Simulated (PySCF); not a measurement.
# C2H7BGaN: core binding energies at several levels of theory

How much do the core binding energies of C2H7BGaN (`BC#[C][GaH2-][NH3+]`) depend on the level of theory, and what does each level cost?

Programs: PySCF 2.14.0, with density-fitted response routines of our own. Each step states its level of theory. These are calculated values for one molecule in the gas phase, unless marked as measured. Atoms are numbered from 0 throughout.

### 1 Starting geometry

12 atoms, charge 0, multiplicity 1; geometry from: GFN2-xTB. The atoms were then displaced at random by about 0.01 Å, so the start is not that level's minimum.

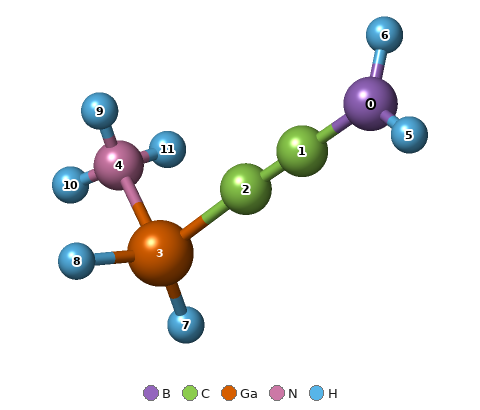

As it starts; boron purple, carbon green, gallium orange, nitrogen pink, hydrogen blue, atoms numbered; sticks join atoms by distance.

### 2 Relaxing the molecule at PBE0-D3(BJ)/def2-SVP

What the job is given:

```
{"job": {"xc": "PBE0", "basis": "def2-SVP", "d3": "d3bj", "grid": 1, "shake": 0.01, "kind": "geom"}, "charge": 0, "multiplicity": 1}
B      3.221400     0.333550     0.842700
C      1.860580    -0.043300     0.288100
C      0.742590    -0.347960    -0.151650
Ga    -0.914210    -0.920930    -0.888990
N     -2.232790     0.482630     0.106220
H      4.165690    -0.174160     0.458220
H      3.275250     1.206820     1.643670
H     -1.231580    -0.534280    -2.356280
H     -1.545150    -2.230860    -0.313820
H     -2.138160     0.380420     1.136800
H     -3.223750     0.379580    -0.114320
H     -1.940180     1.440210    -0.115550
```

Command:

```sh
OMP_NUM_THREADS=1 python probes_run.py task.json out
```

The driver reads the jobs from task.json and runs them one after another.

The log of the run:

```text
step   0  E = -2084.00711703  max force = 0.042008
step   1  E = -2084.01175732  max force = 0.004801
step   2  E = -2084.01192329  max force = 0.002501
step   3  E = -2084.01198488  max force = 0.000721
step   4  E = -2084.01200090  max force = 0.000371
step   5  E = -2084.01200694  max force = 0.000368
optimisation converged
```

Run time: 39 s. Hardware: 1 thread of Arm Neoverse V1, shared host; peak memory 0.46 GiB.

Along the way:

```csv
step,energy from step 0 (eV),largest force component (eV/Å)
0,0.0000,2.1601
1,-0.1263,0.2469
2,-0.1308,0.1286
3,-0.1325,0.0371
4,-0.1329,0.0191
5,-0.1331,0.0189
```

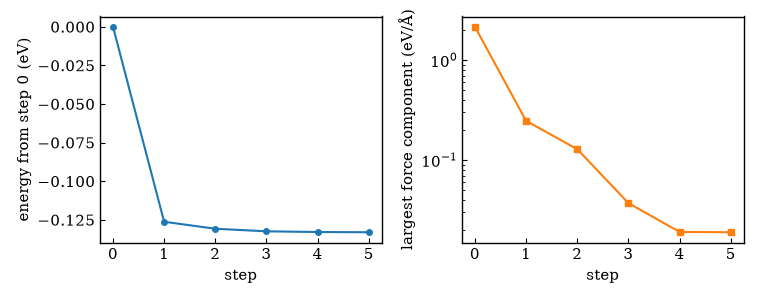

Energy and force, step by step.

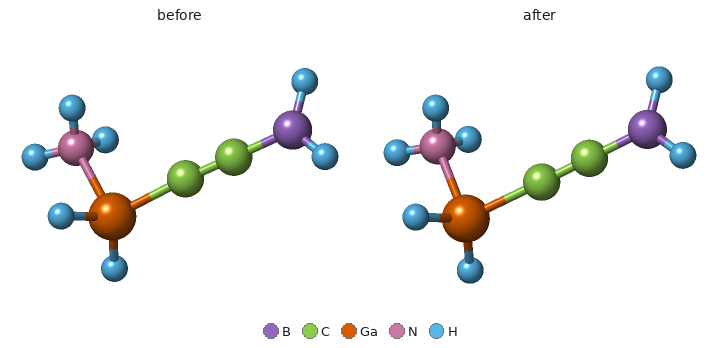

The geometry before (left) and after (right).

Close pairs (by a distance rule), those that changed most:

```
  bond  before (Å)  after (Å)  change (Å)
 B0–H5       1.139      1.209      +0.070
C2–Ga3       1.902      1.954      +0.052
Ga3–N4       2.168      2.133      -0.035
 B0–H6       1.186      1.210      +0.024
Ga3–H7       1.550      1.572      +0.021
 N4–H9       1.040      1.020      -0.020
 B0–C1       1.517      1.498      -0.019
Ga3–H8       1.564      1.572      +0.008
```

The end geometry stands in the next job.

```
                         at the end point                value
rotational constants (GHz, main isotopes)  6.908, 1.381, 1.179
                        dipole moment (D)                 5.92
```

### 3 X-ray photoelectron lines: SCAN, X2C

What the job is given:

```
{"job": {"kind": "xps"}, "charge": 0, "multiplicity": 1}
B      3.126877     0.382914     0.829956
C      1.812184    -0.059673     0.263950
C      0.726877    -0.421106    -0.203099
Ga    -1.004175    -0.969954    -0.924731
N     -2.134638     0.488463     0.145347
H      4.156882    -0.138134     0.470402
H      3.171393     1.269128     1.652874
H     -1.290013    -0.530731    -2.406484
H     -1.592923    -2.293766    -0.314578
H     -1.989979     0.365357     1.147956
H     -3.137940     0.451599    -0.035680
H     -1.805022     1.424103    -0.093987
```

With the program's defaults for keys left out, this is: delta-SCF UKS SCAN, pcX-2 on the ionised atom, pcseg-1 elsewhere, spin-free X2C.

The log of the run:

```text
ground state, core basis on atom 0 (B), 149 functions
  cycle   1  E = -2099.57110611  |g| = 4.49e-01
  cycle   2  E = -2099.52740513  |g| = 5.81e-01
  cycle   3  E = -2099.62864870  |g| = 8.66e-02
  cycle   4  E = -2099.63119919  |g| = 2.19e-02
  cycle   5  E = -2099.63127501  |g| = 1.52e-02
  cycle   6  E = -2099.63131411  |g| = 9.39e-03
  cycle   7  E = -2099.63133936  |g| = 2.18e-03
  cycle   8  E = -2099.63134140  |g| = 4.80e-04
  E(ground) = -2099.89567725 Eh
hole in B 1s of atom 0
  cycle   1  E = -2092.02384832  |g| = 1.15e+00
  cycle   2  E = -2089.85211430  |g| = 1.95e+00
  cycle   3  E = -2091.98897844  |g| = 7.73e-01
  cycle   4  E = -2092.29121816  |g| = 5.01e-01
  cycle   5  E = -2091.98398841  |g| = 6.14e-01
  cycle   6  E = -2092.44950833  |g| = 6.33e-02
  cycle   7  E = -2092.45449493  |g| = 4.48e-02
  cycle   8  E = -2092.45625650  |g| = 4.38e-02
  cycle   9  E = -2092.45742822  |g| = 3.01e-02
  cycle  10  E = -2092.45895293  |g| = 2.06e-02
  cycle  11  E = -2092.45940244  |g| = 7.42e-03
  cycle  12  E = -2092.45946512  |g| = 3.50e-03
  cycle  13  E = -2092.45947339  |g| = 1.97e-03
  cycle  14  E = -2092.45947815  |g| = 8.84e-04
  cycle  15  E = -2092.45947942  |g| = 7.87e-04
  cycle  16  E = -2092.45947970  |g| = 2.45e-04
  E(ion) = -2092.72393981 Eh   <S^2> = 1.1691   hole on atom = 1.000   binding energy = 195.153 eV
ground state, core basis on atom 1 (C), 149 functions
  cycle   1  E = -2099.64257132  |g| = 6.00e-02
  cycle   2  E = -2099.64137015  |g| = 6.87e-02
  cycle   3  E = -2099.64162692  |g| = 6.17e-02
  cycle   4  E = -2099.64272646  |g| = 1.13e-03
  cycle   5  E = -2099.64272543  |g| = 3.90e-04
  E(ground) = -2099.90681681 Eh
hole in C 1s of atom 1
  cycle   1  E = -2088.42656645  |g| = 1.51e+00
  cycle   2  E = -2085.95224985  |g| = 2.36e+00
  cycle   3  E = -2088.82028419  |g| = 5.08e-01
  cycle   4  E = -2088.92515719  |g| = 3.88e-01
  cycle   5  E = -2088.96988217  |g| = 2.89e-01
  cycle   6  E = -2089.01189939  |g| = 4.20e-02
  cycle   7  E = -2089.01276679  |g| = 2.14e-02
  cycle   8  E = -2089.01312814  |g| = 8.44e-03
  cycle   9  E = -2089.01328166  |g| = 5.71e-03
  cycle  10  E = -2089.01342058  |g| = 2.56e-03
  cycle  11  E = -2089.01344098  |g| = 1.30e-03
  cycle  12  E = -2089.01344458  |g| = 6.06e-04
  cycle  13  E = -2089.01344610  |g| = 3.23e-04
  E(ion) = -2089.27598065 Eh   <S^2> = 0.8390   hole on atom = 1.000   binding energy = 289.280 eV
ground state, core basis on atom 2 (C), 149 functions
  cycle   1  E = -2099.64329463  |g| = 6.37e-02
  cycle   2  E = -2099.64151899  |g| = 8.64e-02
  cycle   3  E = -2099.64261808  |g| = 5.65e-02
  cycle   4  E = -2099.64350725  |g| = 9.91e-03
  cycle   5  E = -2099.64353730  |g| = 1.42e-03
  cycle   6  E = -2099.64353943  |g| = 2.36e-04
  E(ground) = -2099.90674065 Eh
hole in C 1s of atom 2
  cycle   1  E = -2088.41045940  |g| = 1.51e+00
  cycle   2  E = -2086.36782243  |g| = 2.30e+00
  cycle   3  E = -2088.87202400  |g| = 4.42e-01
  cycle   4  E = -2088.85224375  |g| = 4.51e-01
  cycle   5  E = -2088.97064938  |g| = 2.57e-01
  cycle   6  E = -2089.00670041  |g| = 4.66e-02
  cycle   7  E = -2089.00815710  |g| = 1.54e-02
  cycle   8  E = -2089.00853737  |g| = 9.26e-03
  cycle   9  E = -2089.00880397  |g| = 6.46e-03
  cycle  10  E = -2089.00894948  |g| = 4.64e-03
  cycle  11  E = -2089.00899479  |g| = 2.18e-03
  cycle  12  E = -2089.00900184  |g| = 1.07e-03
  cycle  13  E = -2089.00900418  |g| = 4.74e-04
  E(ion) = -2089.27148623 Eh   <S^2> = 0.8861   hole on atom = 1.000   binding energy = 289.400 eV
ground state, core basis on atom 4 (N), 149 functions
  cycle   1  E = -2099.65151413  |g| = 7.33e-02
  cycle   2  E = -2099.65100750  |g| = 4.48e-02
  cycle   3  E = -2099.64948935  |g| = 8.47e-02
  cycle   4  E = -2099.65158850  |g| = 6.02e-03
  cycle   5  E = -2099.65159656  |g| = 7.14e-04
  cycle   6  E = -2099.65159661  |g| = 1.43e-04
  E(ground) = -2099.91275046 Eh
hole in N 1s of atom 4
  cycle   1  E = -2083.98885726  |g| = 1.85e+00
  cycle   2  E = -2074.57985422  |g| = 3.55e+00
  cycle   3  E = -2082.66450393  |g| = 1.23e+00
  cycle   4  E = -2082.84628668  |g| = 1.47e+00
  cycle   5  E = -2084.64572784  |g| = 2.02e-01
  cycle   6  E = -2084.65793510  |g| = 1.70e-01
  cycle   7  E = -2084.67354718  |g| = 6.10e-02
  cycle   8  E = -2084.67506113  |g| = 2.96e-02
  cycle   9  E = -2084.67562863  |g| = 4.75e-03
  cycle  10  E = -2084.67564597  |g| = 1.76e-03
  cycle  11  E = -2084.67564785  |g| = 3.85e-04
  E(ion) = -2084.93651157 Eh   <S^2> = 0.7645   hole on atom = 1.000   binding energy = 407.524 eV
```

Wall time 29 s (1 thread of Arm Neoverse V1, shared host); peak memory 0.5 GiB.

The holes in one table. −ε is the ground-state orbital energy:

```csv
hole,stands for,environment,ΔSCF (eV),−ε (eV),⟨S²⟩
B1s on B0,B0,"boron bonded to C, 2 H",195.15 (doubtful),180.1,1.169
C1s on C1,C1,alkyne carbon,289.28,272.8,0.839
C1s on C2,C2,alkyne carbon,289.40 (doubtful),273.3,0.886
N1s on N4,N4,donor nitrogen of a Lewis adduct,407.52,388.0,0.765
```

Doubtful: the ion did not converge, its hole moved, or its ⟨S²⟩ is well above 0.75. Rows just under that mark are hardly safer.

### 4 Core holes by ΔSCF: B3LYP, X2C

The job, as its differences from that of step 3:

```diff
@@ -1,2 +1,2 @@
-{"job": {"kind": "xps"}, "charge": 0, "multiplicity": 1}
+{"job": {"kind": "xps", "xc": "B3LYP"}, "charge": 0, "multiplicity": 1}
 B      3.126877     0.382914     0.829956
```

Method: delta-SCF UKS B3LYP, pcX-2 on the ionised atom, pcseg-1 elsewhere, spin-free X2C.

The log of the run:

```text
ground state, core basis on atom 0 (B), 149 functions
  cycle   1  E = -2099.81799393  |g| = 3.84e-01
  cycle   2  E = -2099.80665693  |g| = 4.40e-01
  cycle   3  E = -2099.86145393  |g| = 5.98e-02
  cycle   4  E = -2099.86255906  |g| = 1.24e-02
  cycle   5  E = -2099.86257721  |g| = 9.09e-03
  cycle   6  E = -2099.86259333  |g| = 3.76e-03
  cycle   7  E = -2099.86259723  |g| = 3.20e-04
  E(ground) = -2099.86575974 Eh
hole in B 1s of atom 0
  cycle   1  E = -2092.24014781  |g| = 1.15e+00
  cycle   2  E = -2090.29546035  |g| = 1.86e+00
  cycle   3  E = -2092.32928996  |g| = 6.70e-01
  cycle   4  E = -2092.56352027  |g| = 4.29e-01
  cycle   5  E = -2092.59911428  |g| = 2.67e-01
  cycle   6  E = -2092.66940585  |g| = 4.27e-02
  cycle   7  E = -2092.67046473  |g| = 3.93e-02
  cycle   8  E = -2092.67164515  |g| = 1.19e-02
  cycle   9  E = -2092.67198193  |g| = 6.55e-03
  cycle  10  E = -2092.67236852  |g| = 4.85e-03
  cycle  11  E = -2092.67242658  |g| = 3.27e-03
  cycle  12  E = -2092.67243353  |g| = 1.22e-03
  cycle  13  E = -2092.67243487  |g| = 1.97e-04
  E(ion) = -2092.67557105 Eh   <S^2> = 0.9514   hole on atom = 1.000   binding energy = 195.655 eV
ground state, core basis on atom 1 (C), 149 functions
  cycle   1  E = -2099.87215193  |g| = 4.41e-02
  cycle   2  E = -2099.87194470  |g| = 3.33e-02
  cycle   3  E = -2099.87190654  |g| = 3.54e-02
  cycle   4  E = -2099.87222176  |g| = 6.98e-03
  cycle   5  E = -2099.87223704  |g| = 5.54e-04
  cycle   6  E = -2099.87223813  |g| = 8.16e-05
  E(ground) = -2099.87539901 Eh
hole in C 1s of atom 1
  cycle   1  E = -2088.66014336  |g| = 1.51e+00
  cycle   2  E = -2087.21288273  |g| = 2.10e+00
  cycle   3  E = -2089.13192744  |g| = 4.13e-01
  cycle   4  E = -2089.21774057  |g| = 1.95e-01
  cycle   5  E = -2089.23002951  |g| = 1.07e-01
  cycle   6  E = -2089.23635059  |g| = 2.17e-02
  cycle   7  E = -2089.23657929  |g| = 7.89e-03
  cycle   8  E = -2089.23663752  |g| = 3.29e-03
  cycle   9  E = -2089.23666116  |g| = 1.79e-03
  cycle  10  E = -2089.23667373  |g| = 3.84e-04
  E(ion) = -2089.23981715 Eh   <S^2> = 0.7790   hole on atom = 1.000   binding energy = 289.409 eV
ground state, core basis on atom 2 (C), 149 functions
  cycle   1  E = -2099.87247080  |g| = 4.62e-02
  cycle   2  E = -2099.87176893  |g| = 5.58e-02
  cycle   3  E = -2099.87230720  |g| = 3.31e-02
  cycle   4  E = -2099.87260224  |g| = 2.22e-03
  cycle   5  E = -2099.87260110  |g| = 4.11e-04
  E(ground) = -2099.87563661 Eh
hole in C 1s of atom 2
  cycle   1  E = -2088.64519759  |g| = 1.51e+00
  cycle   2  E = -2087.36983790  |g| = 2.11e+00
  cycle   3  E = -2089.07675396  |g| = 5.66e-01
  cycle   4  E = -2089.15327405  |g| = 3.91e-01
  cycle   5  E = -2089.22701025  |g| = 7.97e-02
  cycle   6  E = -2089.23157259  |g| = 8.79e-03
  cycle   7  E = -2089.23171153  |g| = 6.38e-03
  cycle   8  E = -2089.23177780  |g| = 4.16e-03
  cycle   9  E = -2089.23183902  |g| = 2.07e-03
  cycle  10  E = -2089.23185433  |g| = 4.85e-04
  E(ion) = -2089.23493345 Eh   <S^2> = 0.7952   hole on atom = 1.000   binding energy = 289.548 eV
ground state, core basis on atom 4 (N), 149 functions
  cycle   1  E = -2099.87952965  |g| = 5.51e-02
  cycle   2  E = -2099.87930625  |g| = 3.73e-02
  cycle   3  E = -2099.87926981  |g| = 3.72e-02
  cycle   4  E = -2099.87959153  |g| = 1.24e-02
  cycle   5  E = -2099.87963064  |g| = 4.76e-04
  cycle   6  E = -2099.87962957  |g| = 5.66e-05
  E(ground) = -2099.88283075 Eh
hole in N 1s of atom 4
  cycle   1  E = -2084.22575905  |g| = 1.86e+00
  cycle   2  E = -2079.97085807  |g| = 2.87e+00
  cycle   3  E = -2084.33539153  |g| = 8.44e-01
  cycle   4  E = -2084.75483225  |g| = 4.61e-01
  cycle   5  E = -2084.87409924  |g| = 2.39e-01
  cycle   6  E = -2084.88877145  |g| = 1.70e-01
  cycle   7  E = -2084.90383649  |g| = 2.83e-02
  cycle   8  E = -2084.90435036  |g| = 4.78e-03
  cycle   9  E = -2084.90436354  |g| = 1.11e-03
  cycle  10  E = -2084.90436457  |g| = 3.74e-04
  E(ion) = -2084.90755855 Eh   <S^2> = 0.7588   hole on atom = 1.000   binding energy = 407.498 eV
```

Wall time 39 s (1 thread of Arm Neoverse V1, shared host); peak memory 0.56 GiB.

Binding energies by hole, beside the orbital energy of the ground state; the difference holds orbital relaxation and, for a density functional, its self-interaction error:

| hole | stands for | environment | ΔSCF (eV) | −ε (eV) | ⟨S²⟩ |
| --- | --- | --- | --- | --- | --- |
| B1s on B0 | B0 | boron bonded to C, 2 H | 195.66 (doubtful) | 183.7 | 0.951 |
| C1s on C1 | C1 | alkyne carbon | 289.41 | 276.2 | 0.779 |
| C1s on C2 | C2 | alkyne carbon | 289.55 | 276.6 | 0.795 |
| N1s on N4 | N4 | donor nitrogen of a Lewis adduct | 407.50 | 391.8 | 0.759 |

Doubtful: the ion did not converge, its hole moved, or its ⟨S²⟩ is well above 0.75.

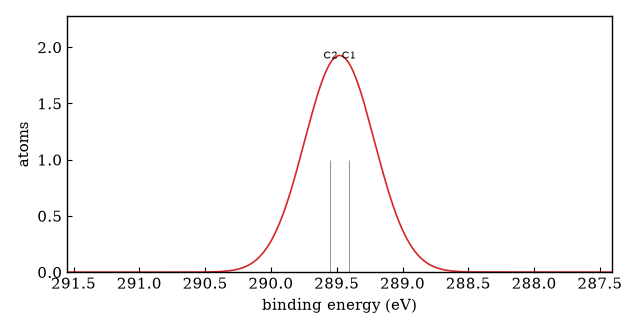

The C1s photoelectron lines, weighted by the number of atoms. Lines are broadened to a width of 0.60 eV (Gaussian).

### 5 Core holes by ΔSCF: PBE0, X2C

The job, as its differences from that of step 4:

```diff
@@ -1,2 +1,2 @@
-{"job": {"kind": "xps", "xc": "B3LYP"}, "charge": 0, "multiplicity": 1}
+{"job": {"kind": "xps", "xc": "PBE0"}, "charge": 0, "multiplicity": 1}
 B      3.126877     0.382914     0.829956
```

Method: delta-SCF UKS PBE0, pcX-2 on the ionised atom, pcseg-1 elsewhere, spin-free X2C.

The log of the run:

```text
ground state, core basis on atom 0 (B), 149 functions
  cycle   1  E = -2099.29394010  |g| = 3.39e-01
  cycle   2  E = -2099.29579796  |g| = 3.39e-01
  cycle   3  E = -2099.32896021  |g| = 5.57e-02
  cycle   4  E = -2099.32972696  |g| = 2.48e-02
  cycle   5  E = -2099.32982058  |g| = 1.49e-02
  cycle   6  E = -2099.32988344  |g| = 1.55e-03
  cycle   7  E = -2099.32988479  |g| = 2.25e-04
  E(ground) = -2099.33290231 Eh
hole in B 1s of atom 0
  cycle   1  E = -2091.73136499  |g| = 1.16e+00
  cycle   2  E = -2089.94174000  |g| = 1.76e+00
  cycle   3  E = -2091.83157619  |g| = 6.54e-01
  cycle   4  E = -2092.07343221  |g| = 3.88e-01
  cycle   5  E = -2092.12699757  |g| = 1.88e-01
  cycle   6  E = -2092.16113089  |g| = 3.70e-02
  cycle   7  E = -2092.16226598  |g| = 2.89e-02
  cycle   8  E = -2092.16325154  |g| = 1.41e-02
  cycle   9  E = -2092.16400162  |g| = 9.31e-03
  cycle  10  E = -2092.16463649  |g| = 6.51e-03
  cycle  11  E = -2092.16465989  |g| = 2.45e-03
  cycle  12  E = -2092.16466441  |g| = 8.24e-04
  cycle  13  E = -2092.16466670  |g| = 2.18e-04
  E(ion) = -2092.16766292 Eh   <S^2> = 1.0594   hole on atom = 1.000   binding energy = 194.976 eV
ground state, core basis on atom 1 (C), 149 functions
  cycle   1  E = -2099.34024019  |g| = 5.91e-02
  cycle   2  E = -2099.34016997  |g| = 2.25e-02
  cycle   3  E = -2099.33999570  |g| = 3.45e-02
  cycle   4  E = -2099.34028961  |g| = 6.20e-03
  cycle   5  E = -2099.34030172  |g| = 2.61e-04
  E(ground) = -2099.34335592 Eh
hole in C 1s of atom 1
  cycle   1  E = -2088.14646407  |g| = 1.51e+00
  cycle   2  E = -2087.04760172  |g| = 1.94e+00
  cycle   3  E = -2088.62031016  |g| = 4.30e-01
  cycle   4  E = -2088.69384012  |g| = 2.45e-01
  cycle   5  E = -2088.71664070  |g| = 1.01e-01
  cycle   6  E = -2088.72314697  |g| = 1.46e-02
  cycle   7  E = -2088.72330342  |g| = 7.49e-03
  cycle   8  E = -2088.72339112  |g| = 4.00e-03
  cycle   9  E = -2088.72344467  |g| = 2.21e-03
  cycle  10  E = -2088.72346449  |g| = 4.24e-04
  E(ion) = -2088.72650874 Eh   <S^2> = 0.7943   hole on atom = 1.000   binding energy = 288.899 eV
ground state, core basis on atom 2 (C), 149 functions
  cycle   1  E = -2099.34067918  |g| = 6.19e-02
  cycle   2  E = -2099.34002367  |g| = 5.48e-02
  cycle   3  E = -2099.34021147  |g| = 4.79e-02
  cycle   4  E = -2099.34082368  |g| = 1.01e-03
  cycle   5  E = -2099.34082381  |g| = 1.92e-04
  E(ground) = -2099.34377273 Eh
hole in C 1s of atom 2
  cycle   1  E = -2088.13058754  |g| = 1.51e+00
  cycle   2  E = -2087.08138348  |g| = 1.98e+00
  cycle   3  E = -2088.58561245  |g| = 5.72e-01
  cycle   4  E = -2088.68006557  |g| = 2.68e-01
  cycle   5  E = -2088.71305938  |g| = 9.55e-02
  cycle   6  E = -2088.71785870  |g| = 1.84e-02
  cycle   7  E = -2088.71820645  |g| = 7.42e-03
  cycle   8  E = -2088.71834150  |g| = 5.82e-03
  cycle   9  E = -2088.71845084  |g| = 3.43e-03
  cycle  10  E = -2088.71850922  |g| = 9.32e-04
  cycle  11  E = -2088.71851079  |g| = 2.26e-04
  E(ion) = -2088.72149869 Eh   <S^2> = 0.8235   hole on atom = 1.000   binding energy = 289.047 eV
ground state, core basis on atom 4 (N), 149 functions
  cycle   1  E = -2099.34731057  |g| = 7.46e-02
  cycle   2  E = -2099.34703084  |g| = 4.02e-02
  cycle   3  E = -2099.34676895  |g| = 5.00e-02
  cycle   4  E = -2099.34741795  |g| = 1.07e-02
  cycle   5  E = -2099.34744575  |g| = 5.31e-04
  cycle   6  E = -2099.34744567  |g| = 8.06e-05
  E(ground) = -2099.35050611 Eh
hole in N 1s of atom 4
  cycle   1  E = -2083.71065131  |g| = 1.86e+00
  cycle   2  E = -2082.18287209  |g| = 2.23e+00
  cycle   3  E = -2084.22679157  |g| = 4.93e-01
  cycle   4  E = -2084.32910211  |g| = 3.12e-01
  cycle   5  E = -2084.37616283  |g| = 1.65e-01
  cycle   6  E = -2084.38807579  |g| = 6.58e-02
  cycle   7  E = -2084.39052052  |g| = 7.98e-03
  cycle   8  E = -2084.39056357  |g| = 2.25e-03
  cycle   9  E = -2084.39056757  |g| = 7.41e-04
  cycle  10  E = -2084.39056809  |g| = 2.35e-04
  E(ion) = -2084.39363747 Eh   <S^2> = 0.7605   hole on atom = 1.000   binding energy = 406.997 eV
```

Run time: 39 s. Hardware: 1 thread of Arm Neoverse V1, shared host; peak memory 0.56 GiB.

Binding energies by hole, beside the orbital energy of the ground state; the difference holds orbital relaxation and, for a density functional, its self-interaction error:

| hole | stands for | environment | ΔSCF (eV) | −ε (eV) | ⟨S²⟩ |
| --- | --- | --- | --- | --- | --- |
| B1s on B0 | B0 | boron bonded to C, 2 H | 194.98 (doubtful) | 184.7 | 1.059 |
| C1s on C1 | C1 | alkyne carbon | 288.90 | 277.6 | 0.794 |
| C1s on C2 | C2 | alkyne carbon | 289.05 | 278.1 | 0.824 |
| N1s on N4 | N4 | donor nitrogen of a Lewis adduct | 407.00 | 393.6 | 0.761 |

Doubtful: the ion did not converge, its hole moved, or its ⟨S²⟩ is well above 0.75.

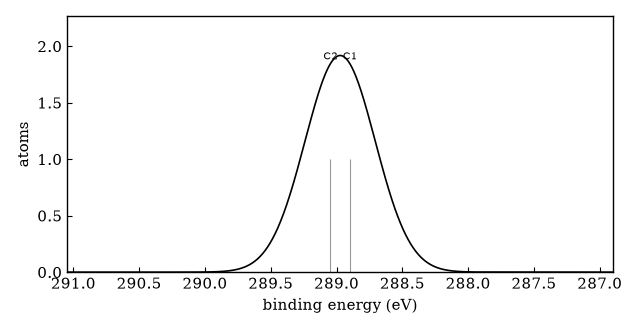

The C1s photoelectron lines, weighted by the number of atoms. Lines are broadened to a width of 0.60 eV (Gaussian).

(Continued in part 2 of 3.)
